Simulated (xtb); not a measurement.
**SiP$_{2}$H$_{5}$F: frequency calculation (part 1 of 2)**

- system: SiP$_{2}$H$_{5}$F
- method: GFN2-xTB (xtb 6.7.1)

The geometry was optimised with GFN2-xTB.

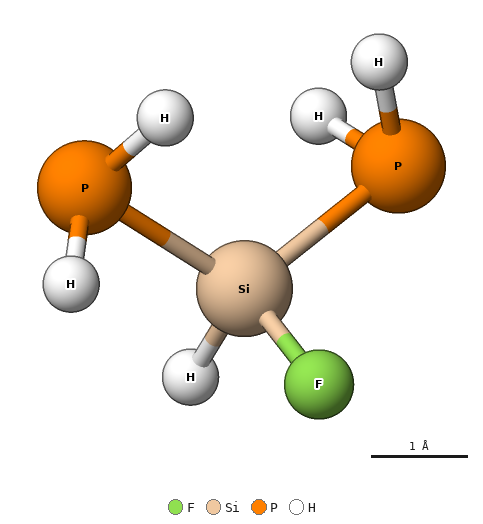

Figure 1. The structure as given in the input (ball-and-stick view, seen at a tilt). Bond lengths as drawn: F–Si 1.62 Å, H–P 1.38 to 1.39 Å, H–Si 1.46 Å and P–Si 2.25 to 2.26 Å.

**Input (coord)**
```
$coord
     -1.399833524078      1.369635700606     -3.330812370004  f
     -0.236045690227     -0.586400913733     -1.279949298732  si
      3.391529270388      0.970317673212      0.345498627365  p
     -3.417966538872     -1.343670863654      1.430352600990  p
      0.324371489292     -2.790747540847     -2.837612748738  h
      2.232730313507      2.965736179988      1.591017116106  h
      3.901585248686      2.436178228084     -1.761130261845  h
     -2.191912229215     -3.354849686309      2.568742515726  h
     -2.604458339482      0.333763428131      3.273912716392  h
$end
```

**File .CHRG**
```
0
```

**File .UHF**
```
0
```

**File xtb.inp**
```
$hess
   step=0.01
$end
```

Launched with:
```bash
xtb coord -I xtb.inp --hess -P 1 | tee xtb.out
```

**Output**
```
* xtb version 6.7.1
   ID    Z sym.   atoms
    1    9 f      1
    2   14 si     2
    3   15 p      3, 4
    4    1 h      5-9

           -------------------------------------------------
          |                Calculation Setup                |
           -------------------------------------------------

          program call               : xtb coord -I xtb.inp --hess -P 1
          coordinate file            : coord
          omp threads                :                     1

           -------------------------------------------------
          |                 G F N 2 - x T B                 |
           -------------------------------------------------

      * Hamiltonian:
        H0-scaling (s, p, d)           1.850000    2.230000    2.230000
        zeta-weighting                 0.500000
      * Dispersion:
        s8                             2.700000
        a1                             0.520000
        a2                             5.000000
        s9                             5.000000
      * Repulsion:
        kExp                           1.500000    1.000000
        rExp                           1.000000
      * Coulomb:
        alpha                          2.000000
        third order                    shell-resolved
        anisotropic                    true
        a3                             3.000000
        a5                             4.000000
        cn-shift                       1.200000
        cn-exp                         4.000000
        max-rad                        5.000000

          ...................................................
          :                      SETUP                      :
          :.................................................:
          :  # basis functions                  39          :
          :  # atomic orbitals                  36          :
          :  # shells                           16          :
          :  # electrons                        26          :
          :  max. iterations                   250          :
          :  Hamiltonian                  GFN2-xTB          :
          :  restarted?                      false          :
          :  GBSA solvation                  false          :
          :  PC potential                    false          :
          :  electronic temp.          300.0000000     K    :
          :  accuracy                    1.0000000          :
          :  -> integral cutoff          0.2500000E+02      :
          :  -> integral neglect         0.1000000E-07      :
          :  -> SCF convergence          0.1000000E-05 Eh   :
          :  -> wf. convergence          0.1000000E-03 e    :
          :  Broyden damping             0.4000000          :
          :  net charge                          0          :
          :  unpaired electrons                  0          :
          ...................................................

 iter      E             dE          RMSdq      gap      omega  full diag
   1    -14.0510145 -0.140510E+02  0.689E+00    4.20       0.0  T
   2    -14.1454325 -0.944180E-01  0.338E+00    4.05       1.0  T
   3    -14.1594319 -0.139993E-01  0.221E+00    4.18       1.0  T
   4    -14.1646978 -0.526597E-02  0.966E-01    4.16       1.0  T
   5    -14.1653599 -0.662051E-03  0.505E-01    4.19       1.0  T
   6    -14.1658075 -0.447568E-03  0.212E-01    4.18       1.0  T
   7    -14.1658039  0.357457E-05  0.907E-02    4.18       1.0  T
   8    -14.1658134 -0.951374E-05  0.480E-02    4.18       1.0  T
   9    -14.1658191 -0.571129E-05  0.141E-02    4.18       2.4  T
  10    -14.1658191 -0.357035E-07  0.557E-03    4.18       6.0  T
  11    -14.1658191 -0.981226E-08  0.197E-03    4.18      16.9  T
  12    -14.1658191  0.324052E-08  0.123E-03    4.18      27.0  T
  13    -14.1658192 -0.531043E-08  0.208E-04    4.18     160.0  T
  14    -14.1658192 -0.646594E-11  0.140E-04    4.18     237.6  T

   *** convergence criteria satisfied after 14 iterations ***

         #    Occupation            Energy/Eh            Energy/eV
      -------------------------------------------------------------
         1        2.0000           -0.8636434             -23.5009
       ...           ...                  ...                  ...
         7        2.0000           -0.5129463             -13.9580
         8        2.0000           -0.4792667             -13.0415
         9        2.0000           -0.4748679             -12.9218
        10        2.0000           -0.4509373             -12.2706
        11        2.0000           -0.4453151             -12.1176
        12        2.0000           -0.4168629             -11.3434
        13        2.0000           -0.3889650             -10.5843 (HOMO)
        14                         -0.2353641              -6.4046 (LUMO)
        15                         -0.2277228              -6.1967
        16                         -0.2099249              -5.7123
        17                         -0.1966986              -5.3524
        18                         -0.1800086              -4.8983
       ...                                ...                  ...
        36                          1.2279041              33.4130
      -------------------------------------------------------------
                  HL-Gap            0.1536009 Eh            4.1797 eV
             Fermi-level           -0.3121645 Eh           -8.4944 eV

 SCC (total)                   0 d,  0 h,  0 min,  0.019 sec
 SCC setup                      ...        0 min,  0.000 sec (  1.393%)
 Dispersion                     ...        0 min,  0.000 sec (  0.257%)
 classical contributions        ...        0 min,  0.000 sec (  0.115%)
 integral evaluation            ...        0 min,  0.002 sec ( 12.952%)
 iterations                     ...        0 min,  0.010 sec ( 54.238%)
 molecular gradient             ...        0 min,  0.006 sec ( 30.032%)
 printout                       ...        0 min,  0.000 sec (  0.933%)

         :::::::::::::::::::::::::::::::::::::::::::::::::::::
         ::                     SUMMARY                     ::
         :::::::::::::::::::::::::::::::::::::::::::::::::::::
         :: total energy             -14.093358604999 Eh    ::
         :: gradient norm              0.000209841029 Eh/a0 ::
         :: HOMO-LUMO gap              4.179693478019 eV    ::
         ::.................................................::
         :: SCC energy               -14.165812480009 Eh    ::
         :: -> isotropic ES            0.026827212019 Eh    ::
         :: -> anisotropic ES          0.000422337298 Eh    ::
         :: -> anisotropic XC          0.002318545840 Eh    ::
         :: -> dispersion             -0.006324785520 Eh    ::
         :: repulsion energy           0.072453875010 Eh    ::
         :: add. restraining           0.000000000000 Eh    ::
         :: total charge              -0.000000000000 e     ::
         :::::::::::::::::::::::::::::::::::::::::::::::::::::

           -------------------------------------------------
          |                Numerical Hessian                |
           -------------------------------------------------
step length          :   0.01000
SCC accuracy         :   0.30000
Hessian scale factor :   1.00000
frozen atoms in %    :   0.00000    0
RMS gradient         :   0.00021
estimated CPU  time      0.01 min

writing file <hessian>.

 projected vibrational frequencies (cm⁻¹)
eigval :       -0.00    -0.00    -0.00     0.00     0.00     0.00
eigval :      -21.68    67.02   105.16   164.88   178.81   395.36
eigval :      499.21   553.77   630.03   686.23   707.24   719.50
eigval :      726.49   788.69  1133.32  1134.63  2267.54  2282.96
eigval :     2296.16  2368.34  2372.10
           -------------------------------------------------
          |                Property Printout                |
           -------------------------------------------------

    * Orbital Energies and Occupations

         #    Occupation            Energy/Eh            Energy/eV
      -------------------------------------------------------------
         1        2.0000           -0.8636427             -23.5009
         2        2.0000           -0.7152400             -19.4627
         3        2.0000           -0.6656817             -18.1141
         4        2.0000           -0.6168856             -16.7863
         5        2.0000           -0.5252959             -14.2940
         6        2.0000           -0.5228396             -14.2272
         7        2.0000           -0.5129456             -13.9580
         8        2.0000           -0.4792666             -13.0415
         9        2.0000           -0.4748679             -12.9218
        10        2.0000           -0.4509372             -12.2706
        11        2.0000           -0.4453150             -12.1176
        12        2.0000           -0.4168626             -11.3434
        13        2.0000           -0.3889647             -10.5843 (HOMO)
        14                         -0.2353637              -6.4046 (LUMO)
        15                         -0.2277223              -6.1966
        16                         -0.2099247              -5.7123
        17                         -0.1966981              -5.3524
        18                         -0.1800081              -4.8983
        19                         -0.1416158              -3.8536
        20                         -0.1274168              -3.4672
        21                         -0.0646882              -1.7603
        22                         -0.0610732              -1.6619
        23                         -0.0339411              -0.9236
        24                         -0.0239122              -0.6507
       ...                                ...                  ...
        36                          1.2279042              33.4130
      -------------------------------------------------------------
                  HL-Gap            0.1536010 Eh            4.1797 eV
             Fermi-level           -0.3121642 Eh           -8.4944 eV

     #   Z          covCN         q      C6AA      α(0)
     1   9 f        0.705    -0.263    11.920     4.077
     2  14 si       3.478     0.538   100.565    19.459
     3  15 p        2.881    -0.198   169.437    23.390
     4  15 p        2.882    -0.190   169.088    23.366
     5   1 h        0.920    -0.048     4.042     3.144
     6   1 h        0.977     0.044     2.388     2.415
     7   1 h        0.977     0.044     2.388     2.415
     8   1 h        0.977     0.029     2.599     2.519
     9   1 h        0.977     0.044     2.391     2.417

 Mol. C6AA /au·bohr⁶  :       2247.573844
 Mol. C8AA /au·bohr⁸  :     102285.294623
 Mol. α(0) /au        :         83.202432

Wiberg/Mayer (AO) data.
largest (>0.10) Wiberg bond orders for each atom
```

The xtb run behind this (9 atoms in its input) took 0.82 s of wall time on one thread of Intel Xeon at 2.7 GHz. The host was shared with other jobs, which can slow a run.
